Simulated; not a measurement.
**Geometry relaxation of CH5ClZn (part 1 of 2)**

CH5ClZn, computed with UKS PBE0/def2-SVP.

The input holds or restrains some coordinates. It belongs to a series of runs on one base structure; here: pulled along the bonds that form and break, towards end B. Figures and captions count atoms from 1; the log counts them from 0 in places.

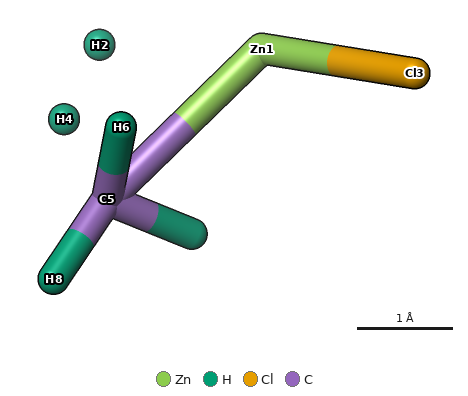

*The input geometry (stick view, seen at a tilt; atoms are numbered from 1 in the order of the input). Sticks mark near contacts.*

Bond lengths as drawn: Cl–Zn 2.21 Å, C–H 1.09 Å and C–Zn 2.31 Å.

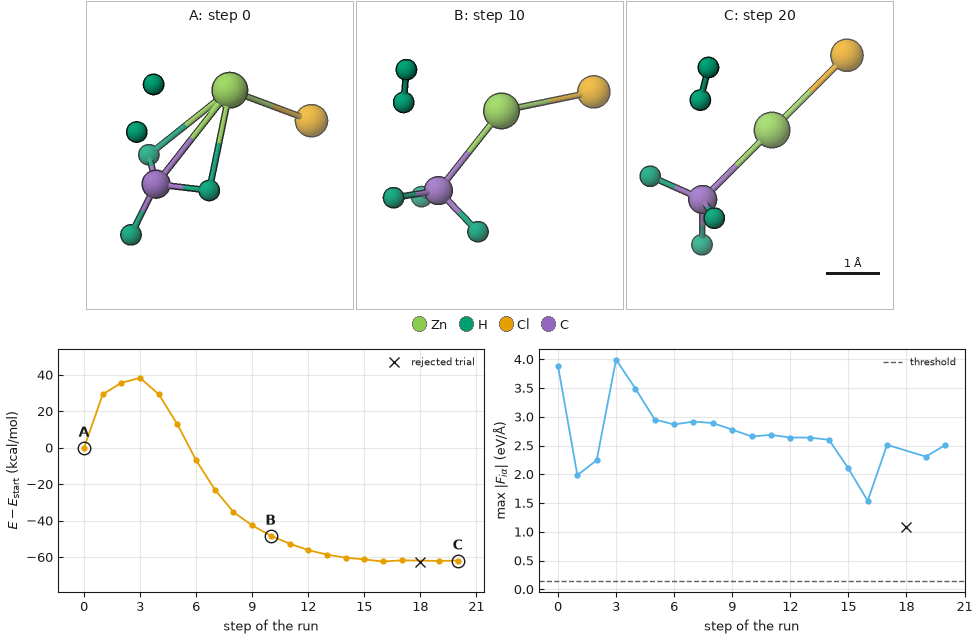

*Frames of the restrained relaxation (ball-and-stick view, seen at a tilt) above the curves, on which the letters mark them (the first geometry is step 0 here and step 1 in the log).*

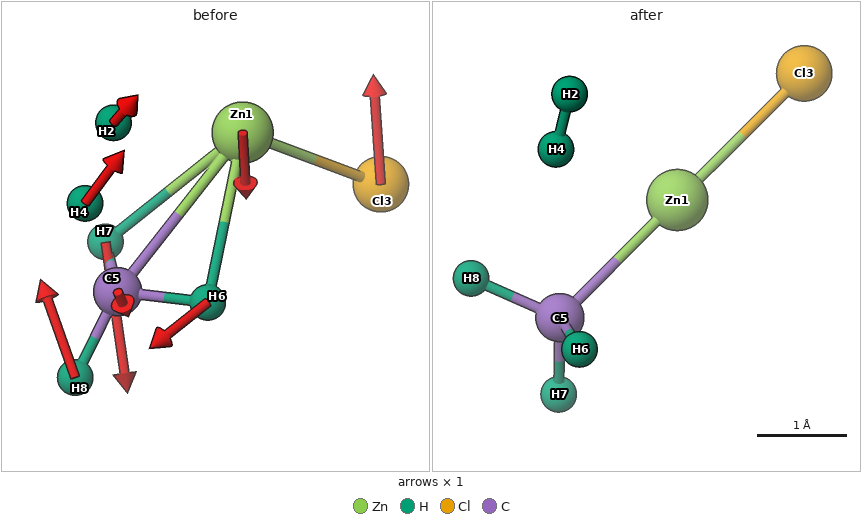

*Before (left) and after (right) the restrained relaxation, at one scale (ball-and-stick view, seen at a tilt). The red arrows give the displacements, at true length.*

The largest move after the best rigid fit is that of H7, 1.75 Å. Largest moves by element: H 1.75 Å, Cl 1.29 Å, Zn 0.96 Å, C 0.44 Å. Among the contacts that change: Zn1–H7 2.087 → 2.587 Å, Zn1–H6 2.067 → 2.561 Å, Zn1–C5 2.314 → 1.965 Å, H2–H4 0.990 → 0.704 Å. New bonds form: H2–H4 (0.99 → 0.70 Å). Among the angles that change: Cl3–Zn1–C5 108.0° → 179.9°, Zn1–C5–H8 163.6° → 110.2°, Zn1–C5–H7 64.3° → 111.9°. After 20 geometry steps the energy has fallen by 61.9 kcal/mol. Largest force component: 3.9 eV/Å at the start, 2.5 eV/Å at the end. The line search rejected the trial step at point 18 (counted from 0) and went back. (Atoms are counted from 1 in the order of the input.)

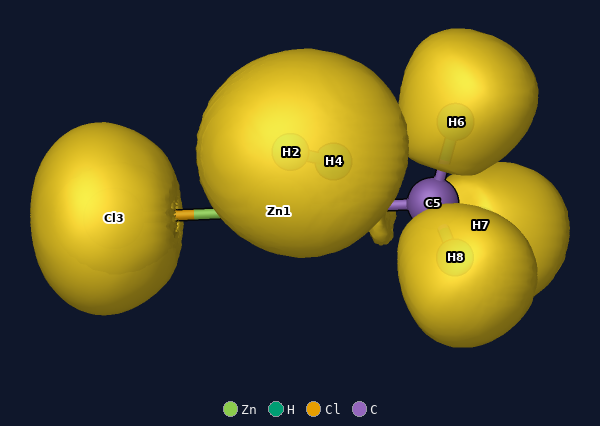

*Isosurface of the electron localisation function at 0.8 (yellow), seen from the side. Core shells and regions of very low density are left out.*

Values along the shortest contacts: C–Zn (1.96 Å): the ELF peaks at about 0.90 in the valence shell of C, 0.7 Å from its nucleus, and is about 0.45 at the midpoint.

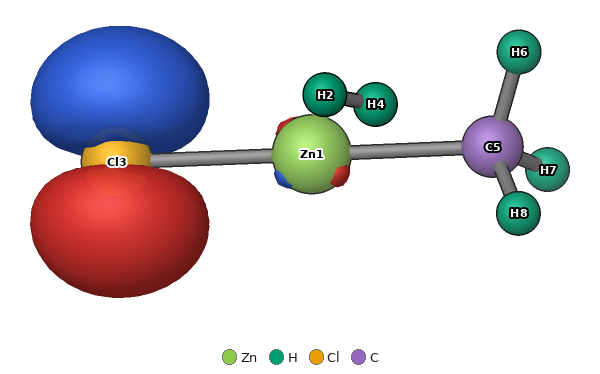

*The HOMO−1 (β) at ±0.2 Å⁻³ᐟ² (blue and red are the two phases), seen from the side.*

Its energy is −8.24 eV.

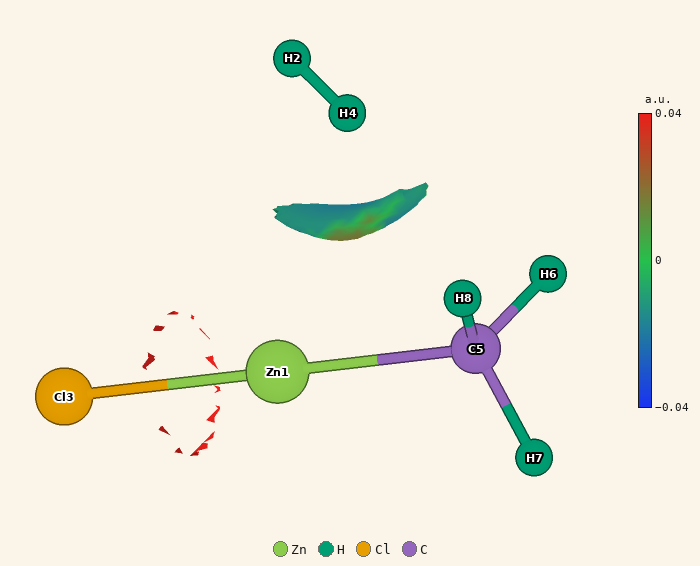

*Non-covalent interaction (NCI) plot: the surface where the reduced density gradient is 0.5, for densities under 0.05 a.u., coloured by sign(λ₂)ρ; seen at a tilt.*

The input and output of the run follow.

**Input file**
```yaml
crystal:
  periodic: [false, false, false]
  atoms:
    - { symbol: Zn, position_ang: [-0.6921, -0.892, -0.8922] }
    - { symbol: H, position_ang: [0.5216, -1.6512, 0.5249] }
    - { symbol: Cl, position_ang: [-2.0491, 0.3102, -2.155] }
    - { symbol: H, position_ang: [0.7705, -0.7543, 0.8614] }
    - { symbol: C, position_ang: [0.4475, 0.5521, 0.511] }
    - { symbol: H, position_ang: [-0.6252, 0.4736, 0.6582] }
    - { symbol: H, position_ang: [0.8011, 0.5166, -0.5167] }
    - { symbol: H, position_ang: [0.8257, 1.445, 1.0084] }
magnetization:
  spin_polarized: true
basis:
  gaussian: { orbitals: def2-SVP }
hamiltonian:
  xc: pbe0
relax:
  f_tol: 0.15
  max_steps: 25
  restrain:
    - { distance: [0, 4], at: 1.98, k: 30.0 }
    - { distance: [3, 1], at: 0.62, k: 30.0 }
    - { distance: [0, 1], at: 2.83, k: 30.0 }
    - { distance: [3, 4], at: 2.37, k: 30.0 }
output:
  orbitals: {}
```

Launch command:
```bash
dft run input.yaml --threads 2 --pin off --max-ram 3072MiB --backend cpu --events-out ev --progress --plain --runs-dir out
```

**What the program printed**
```
The last accepted step is kept in [file] (removed where the run ends without a failure and the disk answers)
Engine: dft, x86_64-unknown-linux-gnu
Functional definition: PBE0
  parameter a = 0.25
  parameter kappa = 0.804
  parameter beta = 0.06672455060314922
  exchange = (1 - a)*pbe_x(kappa = kappa, mu = beta*pi^2/3) + a*exact_x
  correlation = pbe_c(beta = beta)
921 factors; integrals over basis functions are off by at most 3.8e-4 eV
mean field evaluation 1: about -62027.6510 eV, gradient 3.8e1 eV
mean field evaluation 2: about -62010.6469 eV, gradient 6.3e1 eV
mean field evaluation 4: about -62034.7311 eV, gradient 4.1e0 eV
mean field evaluation 8: about -62034.8925 eV, gradient 9.8e-2 eV
mean field evaluation 16: about -62034.8925 eV, gradient 3.3e-5 eV
mean field -62034.89254223 eV, -2279.7402521667 hartree, gradient 3.3e-5 eV, S^2 0.000000; 1 other end points of the search recorded, 0 dependent functions left out
the calculation of the forces begins
reference -62034.89257430 eV, -2279.7402533449 hartree; 29, 29 occupied and 59, 59 virtual orbitals, 921 factors
relax step   1: F+E_penalty+E_count = -62034.89254223 eV  Δ(F+E_penalty+E_count) = +0.000e0 eV  max|allowed force component| = 3.885e0 eV/Å  E_restraint = 28.08813193 eV  max|allowed force component, restraints' pulls added| = 3.377e1 eV/Å  Δτ_max = 0.0000 Å  (41 SCF iters, accepted)
  distance Zn 0 - C 4 = 2.3137 Å
  distance H 3 - H 1 = 0.9898 Å
  distance Zn 0 - H 1 = 2.0144 Å
  distance H 3 - C 4 = 1.3906 Å
these checks for a lower state are left out or cut short: starts, cluster_reference, orbital_swaps, neighbouring_geometries, increment
921 factors; integrals over basis functions are off by at most 4.8e-4 eV
mean field evaluation 32: about -62033.6188 eV, gradient 2.1e-1 eV
mean field -62033.62249860 eV, -2279.6935789238 hartree, gradient 1.0e-5 eV, S^2 0.629572; 1 other end points of the search recorded, 0 dependent functions left out
[... from here on the field's lines of each further geometry are left out, up to the last ...]
relax step   2: F+E_penalty+E_count = -62033.62249860 eV  Δ(F+E_penalty+E_count) = +1.270e0 eV  max|allowed force component| = 1.984e0 eV/Å  E_restraint = 12.69065631 eV  max|allowed force component, restraints' pulls added| = 2.246e1 eV/Å  Δτ_max = 0.1948 Å  (81 SCF iters, accepted)
relax step   3: F+E_penalty+E_count = -62033.34678201 eV  Δ(F+E_penalty+E_count) = +2.757e-1 eV  max|allowed force component| = 2.245e0 eV/Å  E_restraint = 7.43256671 eV  max|allowed force component, restraints' pulls added| = 1.545e1 eV/Å  Δτ_max = 0.0975 Å  (43 SCF iters, accepted)
relax step   4: F+E_penalty+E_count = -62033.23345923 eV  Δ(F+E_penalty+E_count) = +1.133e-1 eV  max|allowed force component| = 3.995e0 eV/Å  E_restraint = 2.31902246 eV  max|allowed force component, restraints' pulls added| = 5.294e0 eV/Å  Δτ_max = 0.1441 Å  (48 SCF iters, accepted)
relax step   5: F+E_penalty+E_count = -62033.62039647 eV  Δ(F+E_penalty+E_count) = -3.869e-1 eV  max|allowed force component| = 3.488e0 eV/Å  E_restraint = 0.19807383 eV  max|allowed force component, restraints' pulls added| = 1.674e0 eV/Å  Δτ_max = 0.1993 Å  (43 SCF iters, accepted)
relax step   6: F+E_penalty+E_count = -62034.33849697 eV  Δ(F+E_penalty+E_count) = -7.181e-1 eV  max|allowed force component| = 2.951e0 eV/Å  E_restraint = 0.14026151 eV  max|allowed force component, restraints' pulls added| = 1.978e0 eV/Å  Δτ_max = 0.1950 Å  (71 SCF iters, accepted)
relax step   7: F+E_penalty+E_count = -62035.19067744 eV  Δ(F+E_penalty+E_count) = -8.522e-1 eV  max|allowed force component| = 2.866e0 eV/Å  E_restraint = 0.10917389 eV  max|allowed force component, restraints' pulls added| = 1.511e0 eV/Å  Δτ_max = 0.1959 Å  (34 SCF iters, accepted)
relax step   8: F+E_penalty+E_count = -62035.88732340 eV  Δ(F+E_penalty+E_count) = -6.966e-1 eV  max|allowed force component| = 2.916e0 eV/Å  E_restraint = 0.10195402 eV  max|allowed force component, restraints' pulls added| = 1.467e0 eV/Å  Δτ_max = 0.1926 Å  (32 SCF iters, accepted)
relax step   9: F+E_penalty+E_count = -62036.42281537 eV  Δ(F+E_penalty+E_count) = -5.355e-1 eV  max|allowed force component| = 2.890e0 eV/Å  E_restraint = 0.12028479 eV  max|allowed force component, restraints' pulls added| = 1.311e0 eV/Å  Δτ_max = 0.1948 Å  (31 SCF iters, accepted)
relax step  10: F+E_penalty+E_count = -62036.73883177 eV  Δ(F+E_penalty+E_count) = -3.160e-1 eV  max|allowed force component| = 2.776e0 eV/Å  E_restraint = 0.11848334 eV  max|allowed force component, restraints' pulls added| = 7.176e-1 eV/Å  Δτ_max = 0.1950 Å  (31 SCF iters, accepted)
relax step  11: F+E_penalty+E_count = -62036.98553721 eV  Δ(F+E_penalty+E_count) = -2.467e-1 eV  max|allowed force component| = 2.658e0 eV/Å  E_restraint = 0.12446983 eV  max|allowed force component, restraints' pulls added| = 4.860e-1 eV/Å  Δτ_max = 0.1950 Å  (29 SCF iters, accepted)
relax step  12: F+E_penalty+E_count = -62037.17256586 eV  Δ(F+E_penalty+E_count) = -1.870e-1 eV  max|allowed force component| = 2.684e0 eV/Å  E_restraint = 0.11984394 eV  max|allowed force component, restraints' pulls added| = 3.696e-1 eV/Å  Δτ_max = 0.1988 Å  (29 SCF iters, accepted)
relax step  13: F+E_penalty+E_count = -62037.32587201 eV  Δ(F+E_penalty+E_count) = -1.533e-1 eV  max|allowed force component| = 2.639e0 eV/Å  E_restraint = 0.11906739 eV  max|allowed force component, restraints' pulls added| = 2.464e-1 eV/Å  Δτ_max = 0.1950 Å  (29 SCF iters, accepted)
relax step  14: F+E_penalty+E_count = -62037.43363814 eV  Δ(F+E_penalty+E_count) = -1.078e-1 eV  max|allowed force component| = 2.637e0 eV/Å  E_restraint = 0.11625083 eV  max|allowed force component, restraints' pulls added| = 2.362e-1 eV/Å  Δτ_max = 0.1994 Å  (29 SCF iters, accepted)
relax step  15: F+E_penalty+E_count = -62037.50551221 eV  Δ(F+E_penalty+E_count) = -7.187e-2 eV  max|allowed force component| = 2.600e0 eV/Å  E_restraint = 0.11615916 eV  max|allowed force component, restraints' pulls added| = 1.226e-1 eV/Å  Δτ_max = 0.2000 Å  (29 SCF iters, accepted)
relax step  16: F+E_penalty+E_count = -62037.54759762 eV  Δ(F+E_penalty+E_count) = -4.209e-2 eV  max|allowed force component| = 2.101e0 eV/Å  E_restraint = 0.14112183 eV  max|allowed force component, restraints' pulls added| = 8.329e-1 eV/Å  Δτ_max = 0.1983 Å  (30 SCF iters, accepted)
relax step  17: F+E_penalty+E_count = -62037.59736308 eV  Δ(F+E_penalty+E_count) = -4.977e-2 eV  max|allowed force component| = 1.538e0 eV/Å  E_restraint = 0.18072955 eV  max|allowed force component, restraints' pulls added| = 1.669e0 eV/Å  Δτ_max = 0.1907 Å  (29 SCF iters, accepted)
relax step  18: F+E_penalty+E_count = -62037.56968383 eV  Δ(F+E_penalty+E_count) = +2.768e-2 eV  max|allowed force component| = 2.511e0 eV/Å  E_restraint = 0.11326402 eV  max|allowed force component, restraints' pulls added| = 6.950e-2 eV/Å  Δτ_max = 0.1559 Å  (29 SCF iters, accepted)
relax step  19: F+E_penalty+E_count = -62037.61495054 eV  Δ(F+E_penalty+E_count) = -4.527e-2 eV  max|allowed force component| = 1.079e0 eV/Å  E_restraint = 0.20441534 eV  max|allowed force component, restraints' pulls added| = 2.290e0 eV/Å  Δτ_max = 0.1949 Å  (29 SCF iters, rejected (line search))
relax step  20: F+E_penalty+E_count = -62037.58363309 eV  Δ(F+E_penalty+E_count) = -1.395e-2 eV  max|allowed force component| = 2.307e0 eV/Å  E_restraint = 0.12301649 eV  max|allowed force component, restraints' pulls added| = 3.414e-1 eV/Å  Δτ_max = 0.0961 Å  (29 SCF iters, accepted)
the calculation of the forces begins
reference -62037.57503395 eV, -2279.8388319189 hartree; 29, 29 occupied and 59, 59 virtual orbitals, 921 factors
relax step  21: F+E_penalty+E_count = -62037.57500348 eV  Δ(F+E_penalty+E_count) = +8.630e-3 eV  max|allowed force component| = 2.506e0 eV/Å  E_restraint = 0.11137754 eV  max|allowed force component, restraints' pulls added| = 1.642e-2 eV/Å  Δτ_max = 0.0413 Å  (30 SCF iters, accepted)
  distance Zn 0 - C 4 = 1.9649 Å
  distance H 3 - H 1 = 0.7042 Å
  distance Zn 0 - H 1 = 2.8316 Å
  distance H 3 - C 4 = 2.3807 Å
921 factors; integrals over basis functions are off by at most 6.0e-4 eV
mean field -62037.57500348 eV, -2279.8388307992 hartree, gradient 1.5e-5 eV, S^2 0.000000; 1 other end points of the search recorded, 0 dependent functions left out
the calculation of the forces begins
reference -62037.57503395 eV, -2279.8388319189 hartree; 29, 29 occupied and 59, 59 virtual orbitals, 921 factors
Total energy: -62037.57503395 eV, -2279.8388319189 hartree
Atom 0 at    -0.693765    -0.096026    -1.034072 Å, force     0.230847     0.285645     0.253354 eV/Å
Atom 1 at     0.147453    -1.970279     0.914637 Å, force    -0.523846    -2.506153     0.098218 eV/Å
Atom 2 at    -1.838145    -1.272699    -2.372330 Å, force    -0.000725    -0.002461    -0.001894 eV/Å
Atom 3 at     0.296815    -1.282374     0.897002 Å, force     0.525737     2.176758     0.027375 eV/Å
Atom 4 at     0.364101     0.996165     0.210514 Å, force    -0.231326     0.060612    -0.372725 eV/Å
Atom 5 at    -0.096441     0.982697     1.210800 Å, force     0.002152    -0.003524    -0.004029 eV/Å
Atom 6 at     0.432850     2.044768    -0.118686 Å, force    -0.005077    -0.009522     0.004148 eV/Å
Atom 7 at     1.387132     0.597748     0.292136 Å, force     0.002238    -0.001356    -0.004446 eV/Å
Dipole moment:     0.279977     0.259519     0.336509 e Å
```

The PBE0/def2-SVP relaxation behind this (8 atoms in its input) took 27 s on 2 threads of AMD EPYC 9R45 (Zen 5), with a peak memory of 0.29 GiB. The host was shared with other jobs. The program was a development build.
